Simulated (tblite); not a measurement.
# Geometry relaxation of C$_{13}$H$_{22}$O$_{3}$ (part 2 of 2)

Continued. System: C$_{13}$H$_{22}$O$_{3}$. Method: GFN2-xTB geometry optimisation, gas phase (tblite 0.8.0). 

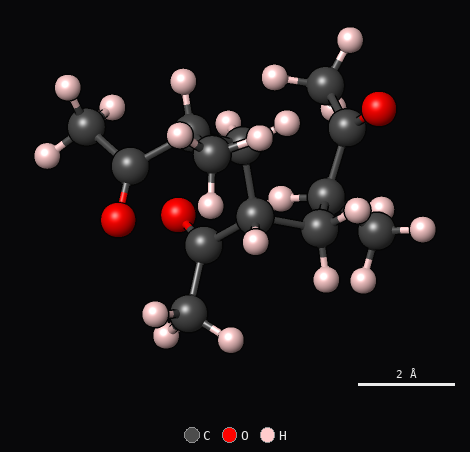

Figure 1. The geometry at step 261 of the log (ball-and-stick view, seen at a tilt).

Output, continued:
```
355   -1394.64632    0.010
356   -1394.64635    0.010
357   -1394.64637    0.011
358   -1394.64640    0.011
359   -1394.64642    0.009
360   -1394.64645    0.010
361   -1394.64649    0.013
362   -1394.64653    0.015
363   -1394.64658    0.013
364   -1394.64662    0.012
365   -1394.64666    0.013
366   -1394.64670    0.012
367   -1394.64673    0.011
368   -1394.64676    0.010
369   -1394.64678    0.013
370   -1394.64680    0.014
371   -1394.64682    0.009
372   -1394.64684    0.007
373   -1394.64685    0.008
374   -1394.64687    0.006
375   -1394.64688    0.008
376   -1394.64690    0.010
377   -1394.64691    0.009
378   -1394.64693    0.009
379   -1394.64695    0.009
380   -1394.64698    0.011
381   -1394.64702    0.016
382   -1394.64707    0.019
383   -1394.64712    0.015
384   -1394.64717    0.013
385   -1394.64722    0.014
386   -1394.64727    0.016
387   -1394.64734    0.021
388   -1394.64741    0.020
389   -1394.64749    0.017
390   -1394.64757    0.018
391   -1394.64765    0.020
392   -1394.64773    0.023
393   -1394.64781    0.022
394   -1394.64790    0.018
395   -1394.64801    0.023
396   -1394.64814    0.042
397   -1394.64829    0.061
398   -1394.64850    0.051
399   -1394.64877    0.031
400   -1394.64906    0.033
401   -1394.64919    0.051
402   -1394.64950    0.041
403   -1394.64982    0.037
404   -1394.65022    0.036
405   -1394.65056    0.035
406   -1394.65084    0.030
407   -1394.65113    0.045
408   -1394.65138    0.045
409   -1394.65164    0.034
410   -1394.65196    0.029
411   -1394.65222    0.029
412   -1394.65250    0.037
413   -1394.65274    0.039
414   -1394.65301    0.031
415   -1394.65332    0.036
416   -1394.65354    0.031
417   -1394.65380    0.034
418   -1394.65398    0.030
419   -1394.65417    0.025
420   -1394.65435    0.023
421   -1394.65451    0.020
422   -1394.65463    0.020
423   -1394.65472    0.021
424   -1394.65483    0.025
425   -1394.65494    0.020
426   -1394.65504    0.017
427   -1394.65511    0.015
428   -1394.65519    0.019
429   -1394.65527    0.018
430   -1394.65537    0.018
431   -1394.65545    0.021
432   -1394.65552    0.024
433   -1394.65560    0.021
434   -1394.65567    0.020
435   -1394.65573    0.023
436   -1394.65578    0.013
437   -1394.65583    0.014
438   -1394.65588    0.012
439   -1394.65591    0.009
440   -1394.65594    0.009
441   -1394.65596    0.009
442   -1394.65598    0.009
443   -1394.65600    0.008
444   -1394.65602    0.009
445   -1394.65603    0.009
446   -1394.65605    0.011
447   -1394.65608    0.010
448   -1394.65610    0.008
449   -1394.65612    0.008
450   -1394.65613    0.007
451   -1394.65615    0.008
452   -1394.65618    0.009
453   -1394.65620    0.008
454   -1394.65622    0.006
455   -1394.65623    0.007
456   -1394.65625    0.007
457   -1394.65626    0.007
458   -1394.65628    0.008
459   -1394.65629    0.007
460   -1394.65630    0.006
461   -1394.65631    0.006
462   -1394.65632    0.008
463   -1394.65633    0.007
464   -1394.65635    0.007
465   -1394.65636    0.007
466   -1394.65637    0.008
467   -1394.65639    0.008
468   -1394.65641    0.008
469   -1394.65642    0.007
470   -1394.65644    0.006
471   -1394.65645    0.005
472   -1394.65646    0.005
473   -1394.65646    0.007
474   -1394.65647    0.006
475   -1394.65648    0.005
476   -1394.65648    0.005
477   -1394.65649    0.005
478   -1394.65649    0.006
479   -1394.65650    0.005
480   -1394.65650    0.004
```

Trajectory as extended XYZ (Å, eV, eV/Å), 3 of the 12 frames kept, from step=0 to step=480:
```
38
Properties=species:S:1:pos:R:3:forces:R:3 step=0 energy=-1394.28365
C    -3.3457    0.0018   -2.1151   -0.5310   0.1280   0.0450
C    -3.0911    0.1838   -0.6517   -0.2860  -1.6890   1.8850
O    -3.5283   -0.6134    0.1931    0.8120   1.5660  -1.5870
C    -2.2130    1.3666   -0.2396   -0.4540  -0.2370   0.5350
C    -2.6636    1.9186    1.1255    0.0690   0.2730   0.0300
C    -0.7167    1.0068   -0.2622    0.4860   0.1700  -0.0110
C    -0.2809   -0.1789    0.6290   -0.4100  -0.0840   0.2820
C     1.2180   -0.0999    1.0259   -0.2410  -0.1010   0.0080
C     2.2221   -0.1886   -0.1482   -0.3700   0.5630  -0.0110
C     2.7974   -1.5886   -0.3111    0.6080  -0.3350  -0.0730
C     3.3745    0.7814    0.0698    1.0540   0.3480   2.3400
C     3.9669    1.4225   -1.1548    0.1460   0.2730   0.1040
O     3.8316    1.0122    1.2009   -0.9960  -0.4490  -2.2390
C    -0.5791   -1.5285   -0.0269    0.0670   0.1330  -0.8510
C    -0.8853   -2.6793    0.8916    0.1190  -0.2600  -0.2640
O    -0.5415   -1.6703   -1.2353   -0.0350   0.1720   0.6510
H    -3.9195   -0.9132   -2.2744    0.0850   0.0990   0.0240
H    -2.4120   -0.0678   -2.6602    0.0770   0.1230  -0.0280
H    -3.9416    0.8539   -2.4741    0.3130  -0.2210  -0.0180
H    -2.3785    2.1557   -0.9630    0.0950   0.2410  -0.3400
H    -2.5971    1.1877    1.9263    0.0570  -0.0930  -0.1340
H    -2.0593    2.7915    1.4012   -0.0550  -0.2540  -0.0980
H    -3.7029    2.2490    1.0797    0.0850  -0.0950  -0.0960
H    -0.4326    0.8120   -1.3026   -0.0320  -0.1570   0.1210
H    -0.1557    1.9088    0.0499   -0.2230  -0.3370  -0.0240
H    -0.8644   -0.1449    1.5716    0.3020   0.0350  -0.3670
H     1.4355   -0.8936    1.7484   -0.0210   0.0320  -0.1400
H     1.3464    0.8392    1.5724    0.1370   0.0100  -0.1680
H     1.7308    0.1122   -1.0850   -0.0090  -0.2120   0.1710
H     2.0261   -2.3297   -0.5006   -0.1070   0.1230  -0.0130
H     3.3582   -1.8952    0.5804   -0.1920   0.1580  -0.1130
H     3.5028   -1.6174   -1.1521   -0.2200   0.0150   0.1540
H     4.7770    2.1028   -0.8648   -0.1890  -0.2040  -0.0210
H     4.3804    0.6547   -1.8099   -0.2050   0.1010  -0.0330
H     3.2038    2.0063   -1.6789    0.1290  -0.2690  -0.0070
H     0.0096   -2.9359    1.4670   -0.2420   0.1210   0.0320
H    -1.7079   -2.4293    1.5527    0.0600   0.0700   0.1040
H    -1.1746   -3.5520    0.2914    0.1160   0.2450   0.1500
38
Properties=species:S:1:pos:R:3:forces:R:3 step=261 energy=-1394.62841
C    -2.9078    0.4639   -2.2148   -0.0110  -0.0060  -0.0160
C    -2.7918    0.3626   -0.7199    0.0000  -0.0020  -0.0220
O    -3.3040   -0.5248   -0.0813   -0.0010   0.0170  -0.0130
C    -1.9704    1.4632   -0.0660    0.0130  -0.0150   0.0030
C    -2.5342    1.7988    1.3135   -0.0010   0.0070   0.0160
C    -0.4928    1.0221   -0.0049    0.0050  -0.0140   0.0140
C    -0.2757   -0.3123    0.7139   -0.0030  -0.0060  -0.0040
C     1.1869   -0.4998    1.1716   -0.0130   0.0050  -0.0020
C     2.2057   -0.5047    0.0262   -0.0120  -0.0040   0.0130
C     3.4856   -1.2404    0.4463    0.0090  -0.0070   0.0070
C     2.6042    0.9121   -0.3622    0.0000  -0.0240  -0.0110
C     3.0258    1.0663   -1.7985    0.0040  -0.0020   0.0030
O     2.5987    1.8288    0.4202    0.0320   0.0140   0.0090
C    -0.6260   -1.4921   -0.1811   -0.0220   0.0130  -0.0040
C    -1.1810   -2.6879    0.5366    0.0020   0.0050  -0.0140
O    -0.4423   -1.4689   -1.3758   -0.0020   0.0050   0.0330
H    -3.3870   -0.4235   -2.6183   -0.0090  -0.0110   0.0010
H    -1.9205    0.5762   -2.6563   -0.0050  -0.0110   0.0150
H    -3.4986    1.3424   -2.4701    0.0060  -0.0030   0.0040
H    -2.0105    2.3571   -0.6970    0.0020  -0.0150   0.0050
H    -2.7085    0.8932    1.8877    0.0170  -0.0120   0.0060
H    -1.8520    2.4437    1.8604    0.0190   0.0100   0.0090
H    -3.4888    2.3094    1.2109   -0.0090   0.0200  -0.0110
H    -0.1106    0.9336   -1.0247    0.0040  -0.0060   0.0210
H     0.0740    1.8050    0.5012   -0.0070  -0.0050   0.0040
H    -0.9018   -0.3517    1.6082    0.0090  -0.0090  -0.0170
H     1.2586   -1.4414    1.7207    0.0070   0.0070  -0.0110
H     1.4442    0.3100    1.8584    0.0050   0.0030  -0.0110
H     1.7905   -1.0101   -0.8491   -0.0050   0.0060  -0.0020
H     3.2540   -2.2692    0.7120   -0.0120   0.0000   0.0200
H     3.9407   -0.7507    1.3043   -0.0160   0.0070   0.0140
H     4.2115   -1.2597   -0.3634   -0.0050   0.0270  -0.0020
H     3.4988    2.0312   -1.9568    0.0000   0.0190  -0.0060
H     3.7028    0.2658   -2.0834    0.0080   0.0040  -0.0220
H     2.1412    0.9937   -2.4287    0.0010  -0.0030  -0.0100
H    -0.7193   -2.8169    1.5124   -0.0160  -0.0030  -0.0290
H    -2.2456   -2.4997    0.6806    0.0190  -0.0150   0.0040
H    -1.0641   -3.5852   -0.0657   -0.0110   0.0070   0.0050
38
Properties=species:S:1:pos:R:3:forces:R:3 step=480 energy=-1394.65650
C    -2.9485    0.6268   -2.1331    0.0000   0.0000  -0.0010
C    -2.7751    0.4535   -0.6510   -0.0020  -0.0010  -0.0010
O    -3.2206   -0.4950   -0.0499    0.0000  -0.0010   0.0000
C    -1.9598    1.5360    0.0401    0.0000  -0.0010   0.0000
C    -2.5028    1.8052    1.4432    0.0000   0.0000   0.0010
C    -0.4776    1.1077    0.0686    0.0000   0.0000   0.0020
C    -0.2609   -0.3033    0.6242    0.0010   0.0010   0.0010
C     1.1444   -0.4940    1.2319    0.0010  -0.0010   0.0000
C     2.2815   -0.6170    0.2102   -0.0010   0.0000  -0.0030
C     3.5911   -0.9610    0.9285   -0.0010   0.0010  -0.0010
C     2.5046    0.6968   -0.5286    0.0030   0.0010   0.0010
C     2.6245    0.5610   -2.0203   -0.0010   0.0000   0.0010
O     2.6076    1.7477    0.0534    0.0000  -0.0010   0.0000
C    -0.4821   -1.3479   -0.4609    0.0010   0.0020  -0.0010
C    -0.9555   -2.6841    0.0286    0.0000   0.0010   0.0000
O    -0.2843   -1.1142   -1.6308    0.0000   0.0010  -0.0020
H    -3.6005   -0.1465   -2.5304   -0.0010  -0.0010   0.0010
H    -1.9710    0.5427   -2.6051    0.0010   0.0010   0.0000
H    -3.3553    1.6095   -2.3585    0.0010   0.0010  -0.0010
H    -2.0183    2.4577   -0.5459    0.0010   0.0000  -0.0010
H    -2.5875    0.8814    2.0088   -0.0020  -0.0030  -0.0010
H    -1.8490    2.4894    1.9781    0.0030   0.0020  -0.0010
H    -3.4941    2.2487    1.3805   -0.0010   0.0000  -0.0020
H    -0.0814    1.1475   -0.9478    0.0010   0.0020   0.0030
H     0.0739    1.8333    0.6677    0.0000   0.0010   0.0010
H    -0.9812   -0.4916    1.4240    0.0010   0.0020   0.0000
H     1.1416   -1.3972    1.8467   -0.0010   0.0000   0.0010
H     1.3579    0.3550    1.8846    0.0000  -0.0010   0.0000
H     2.0526   -1.4071   -0.5088   -0.0020  -0.0010  -0.0020
H     3.4894   -1.8939    1.4786   -0.0020   0.0000   0.0000
H     3.8507   -0.1683    1.6262    0.0020   0.0000   0.0000
H     4.4027   -1.0700    0.2124    0.0020   0.0010   0.0020
H     2.7730    1.5317   -2.4860    0.0000  -0.0020   0.0000
H     3.4643   -0.0901   -2.2566   -0.0020   0.0010   0.0010
H     1.7222    0.0910   -2.4084    0.0010   0.0010  -0.0030
H    -0.4403   -2.9760    0.9395    0.0000  -0.0020   0.0010
H    -2.0171   -2.5840    0.2538   -0.0010  -0.0010   0.0000
H    -0.8297   -3.4411   -0.7410   -0.0010  -0.0010   0.0010
```

Time and hardware: the GFN2-xTB geometry optimisation behind this (38 atoms in its input) needed 7.2 s (wall time) on one thread of Arm Neoverse V2. The host was shared, so the time is rough.
